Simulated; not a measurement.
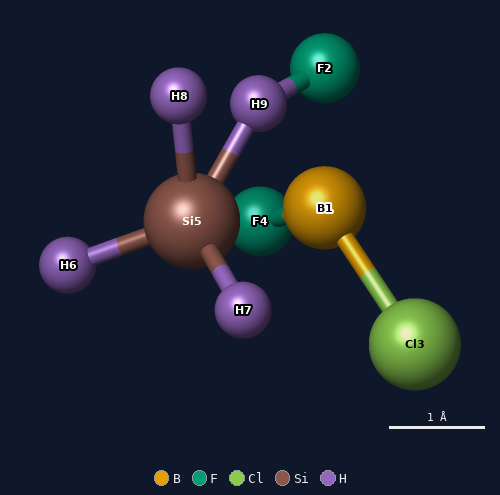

*The structure as given in the input (ball-and-stick view, seen at a tilt; atoms are numbered from 1 in the order of the input).*

## Geometry relaxation, with input and output: BSiH₄ClF₂ (part 1 of 2)

- system: BSiH₄ClF₂
- method: RKS B3LYP-D4/6-31G*

The input holds or restrains some coordinates. It belongs to a series of runs on one base structure; here: pulled along the bonds that form and break, towards end B. Figures and captions count atoms from 1; the log counts them from 0 in places.

## What the program printed
```
The last accepted step is kept in [file] (removed where the run ends without a failure and the disk answers)
Engine: dft, x86_64-unknown-linux-gnu
Functional definition: B3LYP
  parameter a0 = 0.2
  parameter ax = 0.72
  parameter ac = 0.81
  exchange = (1 - a0 - ax)*slater_x + ax*b88_x + a0*exact_x
  correlation = (1 - ac)*vwn_rpa_c + ac*lyp_c
935 factors; integrals over basis functions are off by at most 7.0e-4 eV
mean field evaluation 1: about -26571.1026 eV, gradient 3.2e1 eV
mean field evaluation 2: about -26569.4883 eV, gradient 4.8e1 eV
mean field evaluation 4: about -26572.9616 eV, gradient 1.1e0 eV
mean field evaluation 8: about -26572.9840 eV, gradient 5.5e-2 eV
mean field evaluation 16: about -26572.9840 eV, gradient 7.7e-5 eV
mean field -26572.98400117 eV, -976.5391502276 hartree, gradient 7.7e-5 eV, S^2 0.000000; 0 other end points of the search recorded, 0 dependent functions left out
the calculation of the forces begins
reference -26572.98423261 eV, -976.5391587329 hartree; 29, 29 occupied and 62, 62 virtual orbitals, 935 factors
relax step   1: F+E_penalty+E_count = -26573.31398624 eV  Δ(F+E_penalty+E_count) = +0.000e0 eV  max|allowed force component| = 6.179e0 eV/Å  E_restraint = 34.74778867 eV  max|allowed force component, restraints' pulls added| = 3.306e1 eV/Å  Δτ_max = 0.0000 Å  (26 SCF iters, accepted)
  distance B 0 - Si 4 = 2.2500 Å
  distance H 8 - F 1 = 1.0668 Å
  distance B 0 - F 1 = 1.6700 Å
  distance H 8 - Si 4 = 1.4424 Å
these checks for a lower state are left out or cut short: starts, cluster_reference, orbital_swaps, neighbouring_geometries, increment
935 factors; integrals over basis functions are off by at most 8.1e-4 eV
mean field -26574.99187832 eV, -976.6129383518 hartree, gradient 8.9e-5 eV, S^2 0.000000; 0 other end points of the search recorded, 0 dependent functions left out
[... from here on the field's lines of each further geometry are left out, up to the last ...]
relax step   2: F+E_penalty+E_count = -26575.31745103 eV  Δ(F+E_penalty+E_count) = -2.003e0 eV  max|allowed force component| = 5.097e0 eV/Å  E_restraint = 17.68699590 eV  max|allowed force component, restraints' pulls added| = 2.077e1 eV/Å  Δτ_max = 0.1998 Å  (29 SCF iters, accepted)
relax step   3: F+E_penalty+E_count = -26575.97547487 eV  Δ(F+E_penalty+E_count) = -6.580e-1 eV  max|allowed force component| = 3.531e0 eV/Å  E_restraint = 6.90174928 eV  max|allowed force component, restraints' pulls added| = 1.280e1 eV/Å  Δτ_max = 0.1948 Å  (28 SCF iters, accepted)
relax step   4: F+E_penalty+E_count = -26576.48088565 eV  Δ(F+E_penalty+E_count) = -5.054e-1 eV  max|allowed force component| = 3.612e0 eV/Å  E_restraint = 1.54221215 eV  max|allowed force component, restraints' pulls added| = 6.937e0 eV/Å  Δτ_max = 0.1948 Å  (29 SCF iters, accepted)
relax step   5: F+E_penalty+E_count = -26577.09005303 eV  Δ(F+E_penalty+E_count) = -6.092e-1 eV  max|allowed force component| = 2.734e0 eV/Å  E_restraint = 0.14363453 eV  max|allowed force component, restraints' pulls added| = 3.030e0 eV/Å  Δτ_max = 0.1973 Å  (29 SCF iters, accepted)
relax step   6: F+E_penalty+E_count = -26577.39090069 eV  Δ(F+E_penalty+E_count) = -3.008e-1 eV  max|allowed force component| = 1.879e0 eV/Å  E_restraint = 0.06351908 eV  max|allowed force component, restraints' pulls added| = 2.045e0 eV/Å  Δτ_max = 0.2000 Å  (28 SCF iters, accepted)
relax step   7: F+E_penalty+E_count = -26577.52171822 eV  Δ(F+E_penalty+E_count) = -1.308e-1 eV  max|allowed force component| = 1.005e0 eV/Å  E_restraint = 0.03590623 eV  max|allowed force component, restraints' pulls added| = 9.013e-1 eV/Å  Δτ_max = 0.1929 Å  (27 SCF iters, accepted)
relax step   8: F+E_penalty+E_count = -26577.56906469 eV  Δ(F+E_penalty+E_count) = -4.735e-2 eV  max|allowed force component| = 9.207e-1 eV/Å  E_restraint = 0.01951272 eV  max|allowed force component, restraints' pulls added| = 2.580e-1 eV/Å  Δτ_max = 0.2000 Å  (27 SCF iters, accepted)
relax step   9: F+E_penalty+E_count = -26577.57459079 eV  Δ(F+E_penalty+E_count) = -5.526e-3 eV  max|allowed force component| = 8.908e-1 eV/Å  E_restraint = 0.01607376 eV  max|allowed force component, restraints' pulls added| = 2.501e-1 eV/Å  Δτ_max = 0.0594 Å  (28 SCF iters, accepted)
relax step  10: F+E_penalty+E_count = -26577.53884592 eV  Δ(F+E_penalty+E_count) = +3.574e-2 eV  max|allowed force component| = 2.056e0 eV/Å  E_restraint = 0.09154108 eV  max|allowed force component, restraints' pulls added| = 3.928e0 eV/Å  Δτ_max = 0.1952 Å  (34 SCF iters, rejected (line search))
relax step  11: F+E_penalty+E_count = -26577.59208452 eV  Δ(F+E_penalty+E_count) = -1.749e-2 eV  max|allowed force component| = 8.656e-1 eV/Å  E_restraint = 0.01552760 eV  max|allowed force component, restraints' pulls added| = 2.106e-1 eV/Å  Δτ_max = 0.0976 Å  (28 SCF iters, accepted)
relax step  12: F+E_penalty+E_count = -26577.60397463 eV  Δ(F+E_penalty+E_count) = -1.189e-2 eV  max|allowed force component| = 8.392e-1 eV/Å  E_restraint = 0.01571593 eV  max|allowed force component, restraints' pulls added| = 3.261e-1 eV/Å  Δτ_max = 0.1000 Å  (28 SCF iters, accepted)
relax step  13: F+E_penalty+E_count = -26577.62324188 eV  Δ(F+E_penalty+E_count) = -1.927e-2 eV  max|allowed force component| = 7.909e-1 eV/Å  E_restraint = 0.01531571 eV  max|allowed force component, restraints' pulls added| = 2.976e-1 eV/Å  Δτ_max = 0.1500 Å  (28 SCF iters, accepted)
relax step  14: F+E_penalty+E_count = -26577.62816559 eV  Δ(F+E_penalty+E_count) = -4.924e-3 eV  max|allowed force component| = 8.294e-1 eV/Å  E_restraint = 0.01350265 eV  max|allowed force component, restraints' pulls added| = 8.400e-2 eV/Å  Δτ_max = 0.0942 Å  (28 SCF iters, accepted)
relax step  15: F+E_penalty+E_count = -26577.59123967 eV  Δ(F+E_penalty+E_count) = +3.693e-2 eV  max|allowed force component| = 1.414e0 eV/Å  E_restraint = 0.07615113 eV  max|allowed force component, restraints' pulls added| = 2.840e0 eV/Å  Δτ_max = 0.1987 Å  (29 SCF iters, rejected (line search))
relax step  16: F+E_penalty+E_count = -26577.63754653 eV  Δ(F+E_penalty+E_count) = -9.381e-3 eV  max|allowed force component| = 7.334e-1 eV/Å  E_restraint = 0.02135962 eV  max|allowed force component, restraints' pulls added| = 8.321e-1 eV/Å  Δτ_max = 0.0969 Å  (28 SCF iters, accepted)
relax step  17: F+E_penalty+E_count = -26577.62864109 eV  Δ(F+E_penalty+E_count) = +8.905e-3 eV  max|allowed force component| = 9.966e-1 eV/Å  E_restraint = 0.00578189 eV  max|allowed force component, restraints' pulls added| = 5.451e-1 eV/Å  Δτ_max = 0.1000 Å  (27 SCF iters, accepted)
the calculation of the forces begins
reference -26577.33272911 eV, -976.6989630316 hartree; 29, 29 occupied and 62, 62 virtual orbitals, 935 factors
relax step  18: F+E_penalty+E_count = -26577.64105664 eV  Δ(F+E_penalty+E_count) = -1.242e-2 eV  max|allowed force component| = 7.794e-1 eV/Å  E_restraint = 0.01250185 eV  max|allowed force component, restraints' pulls added| = 3.215e-2 eV/Å  Δτ_max = 0.0328 Å  (28 SCF iters, accepted)
```

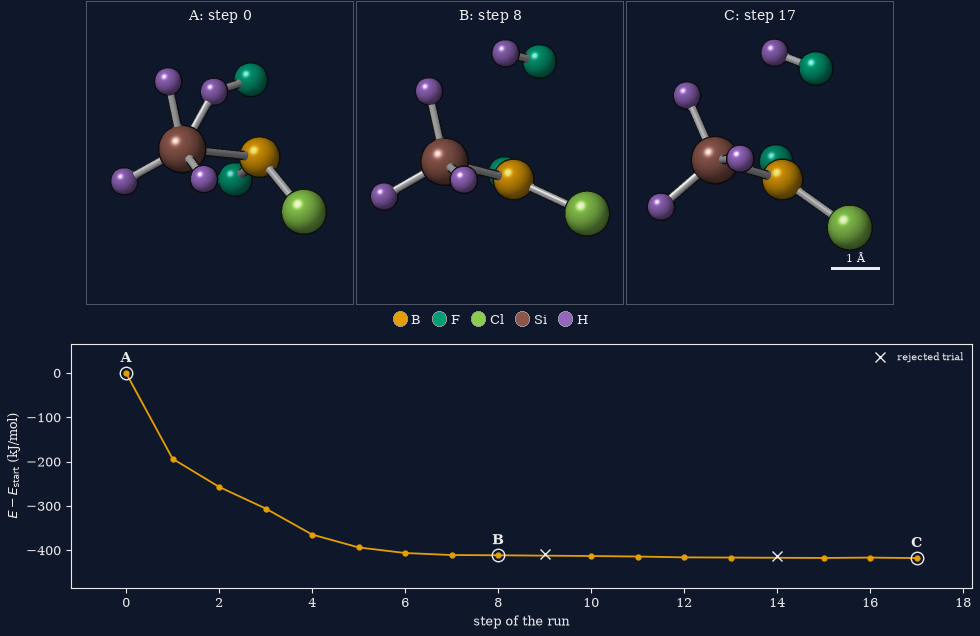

*Frames of the restrained relaxation (ball-and-stick view, seen at a tilt) above the curves, on which the letters mark them (the first geometry is step 0 here and step 1 in the log).*

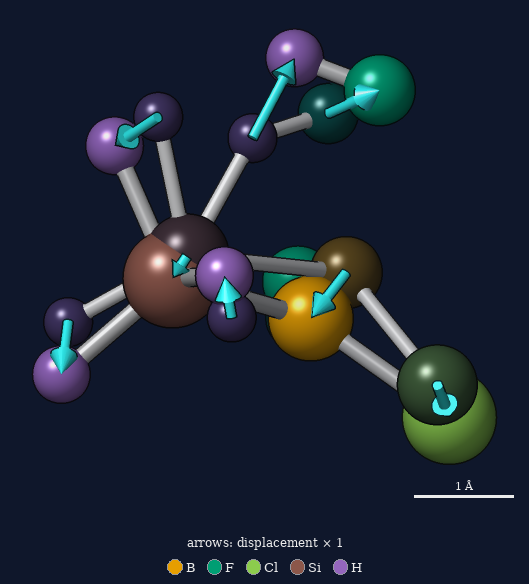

*Start (faint) and end (solid) with the displacements as teal arrows, at true length (ball-and-stick view, seen at a tilt). The two geometries are laid on each other by the best rigid fit.*

Over 17 geometry steps the energy falls by 417.5 kJ/mol. The largest force component goes from 6.2 to 0.78 eV/Å. The line search rejected the trial steps at points 9, 14 (counted from 0) and went back. H9 moves most after the best rigid fit: 0.96 Å. Largest moves by element: H 0.96 Å, F 0.79 Å, B 0.63 Å, Cl 0.63 Å, Si 0.28 Å. Among the contacts that change: Si5–H9 1.442 → 2.666 Å, B1–Si5 2.250 → 1.975 Å, F2–H9 1.067 → 0.933 Å, B1–Cl3 1.860 → 1.773 Å. Bonds break: Si5–H9 (1.44 → 2.67 Å). Among the angles that change: Cl3–B1–Si5 88.6° → 121.7°, F4–B1–Si5 109.9° → 121.0°, H6–Si5–H8 109.4° → 106.3°. (Atoms are counted from 1 in the order of the input.)

```
  distance B 0 - Si 4 = 1.9751 Å
  distance H 8 - F 1 = 0.9331 Å
  distance B 0 - F 1 = 2.5218 Å
  distance H 8 - Si 4 = 2.6655 Å
935 factors; integrals over basis functions are off by at most 6.9e-4 eV
mean field -26577.33249932 eV, -976.6989545872 hartree, gradient 1.0e-5 eV, S^2 0.000000; 1 other end points of the search recorded, 0 dependent functions left out
the calculation of the forces begins
reference -26577.33272911 eV, -976.6989630316 hartree; 29, 29 occupied and 62, 62 virtual orbitals, 935 factors
Total energy: -26577.64128643 eV, -976.7103023039 hartree
Atom 0 at     0.076474    -0.495767    -0.346724 Å, force    -0.146196     0.647331    -0.378287 eV/Å
Atom 1 at     0.673363     0.213454     1.998519 Å, force     0.260665     0.280336    -0.107758 eV/Å
Atom 2 at     1.287470     0.323488    -1.349135 Å, force    -0.002563     0.013714    -0.003470 eV/Å
Atom 3 at    -1.120517     0.067084    -0.267755 Å, force     0.020060    -0.000320     0.027052 eV/Å
Atom 4 at     0.430753    -2.253278     0.481855 Å, force     0.155213    -0.779389     0.230769 eV/Å
Atom 5 at    -0.050862    -3.371427    -0.376597 Å, force     0.004724    -0.004276    -0.007545 eV/Å
Atom 6 at     1.868678    -2.454291     0.785960 Å, force    -0.008794    -0.003841    -0.005714 eV/Å
Atom 7 at    -0.332104    -2.351700     1.768343 Å, force    -0.002865    -0.001331     0.004365 eV/Å
Atom 8 at     0.071344    -0.399264     2.362935 Å, force    -0.280244    -0.152225     0.240587 eV/Å
Dipole moment:    -0.205150    -0.276380     0.295333 e Å
```

## Trajectory as extended XYZ (Å, eV, eV/Å), 18 frames, from step=1 to step=18
```
9
Properties=species:S:1:pos:R:3:forces:R:3 step=1 energy=-26573.31399
B     0.0000    0.0000    0.0000    1.8562  -5.7898   0.0387
F     0.0000    0.0000    1.6700   -1.0942   6.1789   0.9108
Cl    1.6108    0.0000   -0.9300   -0.4883   2.3240  -0.0341
F    -1.1431    0.0000   -0.6600   -0.3370   1.7812   0.4652
Si    0.4732   -2.0821    0.7095    0.7346  -4.2923  -5.6881
H    -0.4416   -3.0308    0.0812   -0.4063  -0.6776   0.2623
H     1.8470   -2.4197    0.3481    0.4095  -0.3951   0.4271
H     0.3219   -2.1489    2.1601    0.0196  -0.7108   1.2519
H     0.2364   -1.0402    1.6785   -0.6942   1.5815   2.3662
9
Properties=species:S:1:pos:R:3:forces:R:3 step=2 energy=-26575.31745
B     0.0239   -0.1267   -0.0895    1.1921  -5.0966   0.0375
F    -0.0099    0.0673    1.8113   -0.2503   2.3836   0.1648
Cl    1.6204    0.0248   -0.9438   -0.0981   2.1866  -0.3915
F    -1.1521    0.0188   -0.6668   -0.0511   1.5370   0.2780
Si    0.4879   -2.1588    0.5680   -0.5189   1.4426   0.2591
H    -0.4567   -3.0542    0.0715   -1.1863  -1.7645  -0.5408
H     1.8637   -2.4305    0.3451    1.1256  -0.6582  -0.0808
H     0.3253   -2.1560    2.1387    0.1479  -0.4789  -0.7215
H     0.2021   -0.9063    1.8228   -0.3609   0.4485   0.9952
9
Properties=species:S:1:pos:R:3:forces:R:3 step=3 energy=-26575.97547
B     0.0460   -0.2548   -0.1959    0.3609  -3.5203  -0.0615
F    -0.0154    0.1103    1.9345   -0.5509   3.5311  -0.1667
Cl    1.6268    0.0489   -0.9537    0.1749   1.9931  -0.6308
F    -1.1528    0.0340   -0.6673    0.3815   1.0990   0.1890
Si    0.4947   -2.1967    0.4483   -0.5727   2.6631   2.9225
H    -0.4742   -3.0794    0.0604   -1.6156  -2.2890  -0.8813
H     1.8793   -2.4384    0.3406    1.3389  -0.7456  -0.3517
H     0.3276   -2.1591    2.1170    0.1791  -0.5025  -1.6748
H     0.1727   -0.7866    1.9736    0.3038  -2.2289   0.6552
9
Properties=species:S:1:pos:R:3:forces:R:3 step=4 energy=-26576.48089
B     0.0631   -0.3785   -0.2931   -0.2795  -1.4035  -0.2841
F    -0.0287    0.1953    2.0255   -0.3313   2.2620  -0.4186
Cl    1.6307    0.0900   -0.9665    0.0975   1.5907  -0.5396
F    -1.1394    0.0497   -0.6617    0.8703   0.4499   0.2226
Si    0.4982   -2.2270    0.3647   -0.5334   1.8314   3.6122
H    -0.5052   -3.1276    0.0420   -1.1774  -1.9532  -0.7293
H     1.9044   -2.4545    0.3302    0.9764  -0.7046  -0.4491
H     0.3314   -2.1709    2.0706    0.1268  -0.3184  -1.8831
H     0.1500   -0.6982    2.1457    0.2506  -1.7543   0.4692
9
Properties=species:S:1:pos:R:3:forces:R:3 step=5 energy=-26577.09005
B     0.0712   -0.4619   -0.3564    1.0182  -0.4567  -0.1170
F    -0.0350    0.2753    2.0371    0.0962  -0.1579   0.0848
Cl    1.6222    0.1661   -0.9810   -0.1892   0.9283  -0.2766
F    -1.0868    0.0505   -0.6391   -0.4485   0.5701  -0.1558
Si    0.4835   -2.2534    0.3693   -0.2783   0.5501   2.7341
H    -0.5304   -3.2039    0.0178   -0.3587  -1.1235  -0.4351
H     1.9215   -2.4900    0.3037    0.2778  -0.5514  -0.4220
H     0.3329   -2.1842    1.9807    0.0021  -0.1717  -1.2905
H     0.1255   -0.6202    2.3253   -0.1196   0.4129  -0.1218
9
Properties=species:S:1:pos:R:3:forces:R:3 step=6 energy=-26577.39090
B     0.0605   -0.4889   -0.3408    0.6541   0.2831  -0.1126
F     0.0554    0.4144    2.0020    0.0788  -0.2207  -0.0065
Cl    1.5646    0.3092   -0.8842   -0.3196   0.4204  -0.1674
F    -1.1207   -0.0181   -0.6494   -0.1360   0.2619  -0.0717
Si    0.4459   -2.2723    0.4239   -0.1292  -0.3906   1.8790
H    -0.4549   -3.2801   -0.1091   -0.2391  -0.6189  -0.2843
H     1.8769   -2.5806    0.3314    0.2308  -0.2164  -0.2790
H     0.2296   -2.3406    1.9898   -0.0113   0.2337  -1.0412
H     0.2473   -0.4647    2.2938   -0.1284   0.2475   0.0836
```

Timing: the B3LYP-D4/6-31G* relaxation behind this (9 atoms in its input) took 61 s of wall time on 2 threads of Intel Xeon Platinum 8175M (Skylake/Cascade Lake), with a peak memory of 0.21 GiB. The command was `dft run input.yaml --threads 2 --pin off --max-ram 3072MiB --backend cpu --events-out ev --progress --plain --runs-dir out`. The host was shared, so the time is rough. The program was a development build.
